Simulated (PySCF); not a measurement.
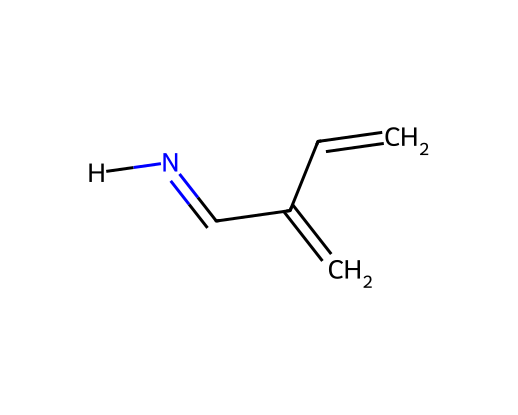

Skeletal drawing of a molecule.

Write the SMILES.

Answer. [H]/N=C/C(=C)C=C

What is the molecular formula?

Answer. C5H7N.

An optimisation with PBE0-D3(BJ)/def2-SVP gave a structure of which point group?

Answer. Cs. Other conformers may differ.

More results for the same structure follow; atom numbers are the same in all pictures, views and colours differ. Computed geometry: PBE0-D3(BJ)/def2-SVP optimisation. No frequency run is at hand to confirm it as a minimum.

## Shape

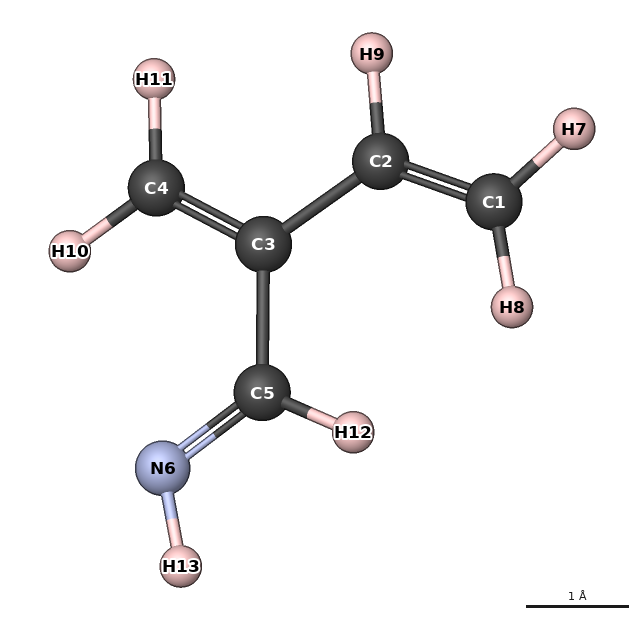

Atoms carry their numbers in the input. No frequency run is at hand to confirm it as a minimum.

List the bonds and their lengths.

```json
{"bond": "C1–C2", "length (Å)": "1.340", "order": "double"}
{"bond": "C1–H7", "length (Å)": "1.092", "order": "single"}
{"bond": "C1–H8", "length (Å)": "1.092", "order": "single"}
{"bond": "C2–C3", "length (Å)": "1.466", "order": "single"}
{"bond": "C2–H9", "length (Å)": "1.096", "order": "single"}
{"bond": "C3–C4", "length (Å)": "1.346", "order": "double"}
{"bond": "C3–C5", "length (Å)": "1.485", "order": "single"}
{"bond": "C4–H10", "length (Å)": "1.092", "order": "single"}
{"bond": "C4–H11", "length (Å)": "1.093", "order": "single"}
{"bond": "C5–N6", "length (Å)": "1.270", "order": "double"}
{"bond": "C5–H12", "length (Å)": "1.104", "order": "single"}
{"bond": "N6–H13", "length (Å)": "1.022", "order": "single"}
```

## Charges

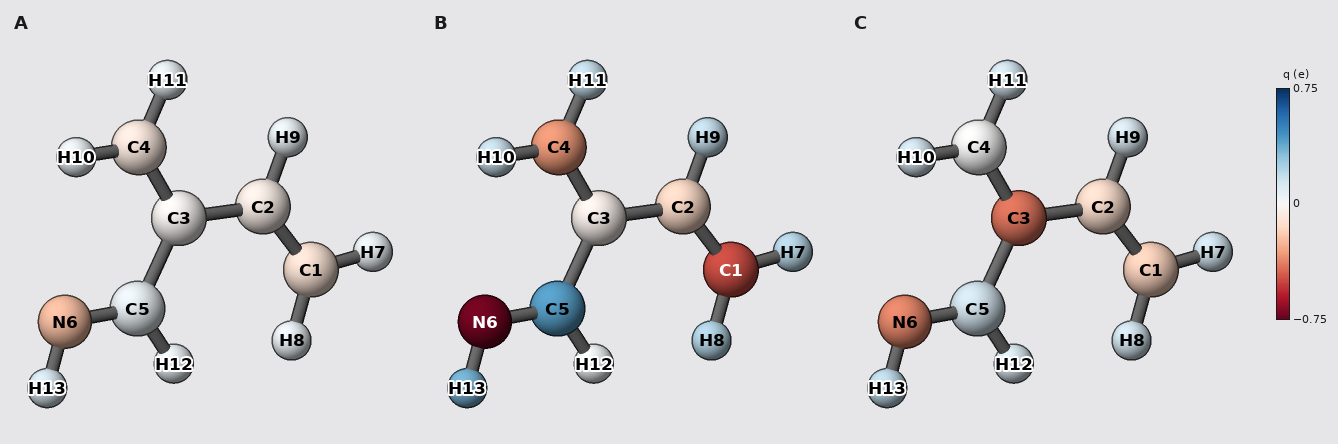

Atomic charges of one calculation by 3 schemes, on one colour scale. No frequency run is at hand to confirm it as a minimum. Level of theory: PBE0/pcSseg-1 in benzene (IEF-PCM) (PySCF 2.14.0).

The schemes are ESP-fitted, Hirshfeld, Mulliken. Which panel shows which?

Answer. A Hirshfeld, B ESP-fitted, C Mulliken.

List the charges (e), one line for each set of equivalent atoms.

| atom | Hirshfeld | ESP-fitted | Mulliken |
| --- | --- | --- | --- |
| C1 | −0.10 | −0.48 | −0.17 |
| C2 | −0.05 | −0.14 | −0.13 |
| C3 | −0.01 | −0.04 | −0.40 |
| C4 | −0.07 | −0.32 | 0.00 |
| C5 | 0.05 | 0.41 | 0.13 |
| N6 | −0.23 | −0.72 | −0.36 |
| H7 | 0.05 | 0.20 | 0.14 |
| H8 | 0.05 | 0.21 | 0.13 |
| H9 | 0.05 | 0.17 | 0.11 |
| H10 | 0.05 | 0.16 | 0.13 |
| H11 | 0.06 | 0.17 | 0.13 |
| H12 | 0.05 | 0.02 | 0.10 |
| H13 | 0.12 | 0.35 | 0.18 |

## Polarisability

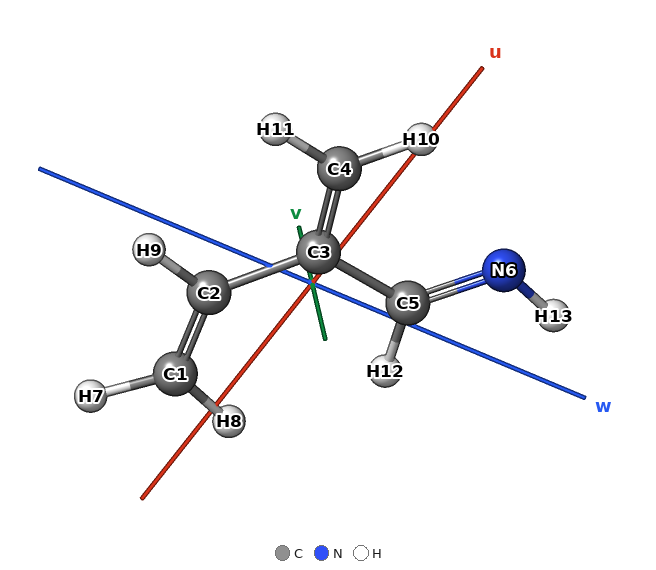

The lines u, v and w are the principal axes of the static dipole polarisability. No frequency run is at hand to confirm it as a minimum. Method: ωB97X-D/def2-SVPD in benzene (IEF-PCM) (PySCF 2.14.0).

Along which axis is the molecule most polarisable, and along which least?

Answer. Most along u (in the molecular plane, at 41° to the long direction C1···N6), least along v (normal to the molecular plane).

Give the three principal values.

Answer. u 116.2, v 50.0, w 86.8 bohr³; mean 84.3, anisotropy 57.5 bohr³.

## NMR shielding

The questions are on isotropic NMR shieldings of the H atoms. No frequency run is at hand to confirm it as a minimum. Level of theory: GIAO PBE0/pcSseg-1 NMR shielding, non-relativistic, IEF-PCM water (PySCF 2.14.0).

List the isotropic NMR shieldings of the H atoms.

```csv
atom,σ (ppm)
H7,25.52
H8,25.19
H9,24.38
H10,24.24
H11,25.50
H12,22.41
H13,20.77
```

## Excitation

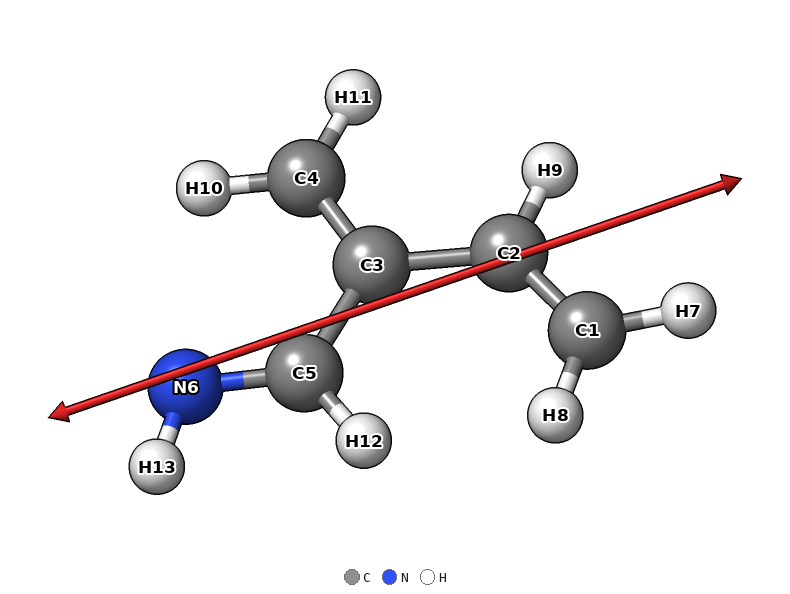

The double arrow shows the direction of the transition dipole to excited singlet state 4 (its length means nothing). No frequency run is at hand to confirm it as a minimum. Level of theory: TDDFT ωB97X-D/def2-SVPD, vertical, IEF-PCM water (non-equilibrium linear response), core orbitals frozen in the response (PySCF 2.14.0).

How is the transition polarised?

Answer. In the molecular plane, close to the long direction C1···N6.

Give its energy, strength and character.

Answer. 6.54 eV (190 nm), oscillator strength 0.22, mainly HOMO−2 → LUMO (weight 0.98); transition dipole 2.99 D.

Mulliken values depend strongly on the basis set and can even reverse the polarity of a bond.

Wall time of the runs with 13 atoms in the input: PBE0/pcSseg-1 NMR shielding (2 runs), 9.3 to 10 s each; TDDFT wB97X-D/def2-SVPD (2 runs), 18 s each; PBE0-D3(BJ)/def2-SVP geometry optimisation, 29 s. They ran on one thread (processor not recorded). Each time covers all that its run computed.
